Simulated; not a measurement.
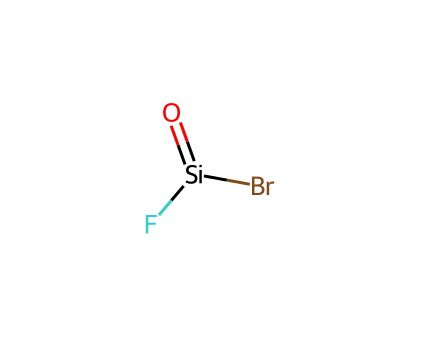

The picture comes from a calculation with the program.

Skeletal drawing of a molecule.

Give its SMILES.

Answer. O=[Si](F)Br

Give the formula, hydrogens included.

Answer. SiBrOF.

An optimisation with PBE0-D4/def2-TZVP gave a structure of which point group?

Answer. Cs.

Cost: the PBE0-D4/def2-TZVP relaxation behind this (4 atoms in its input) took 21 s of wall time on 2 threads of Arm Neoverse V2. The host was shared, so the time is rough. The program was a development build.
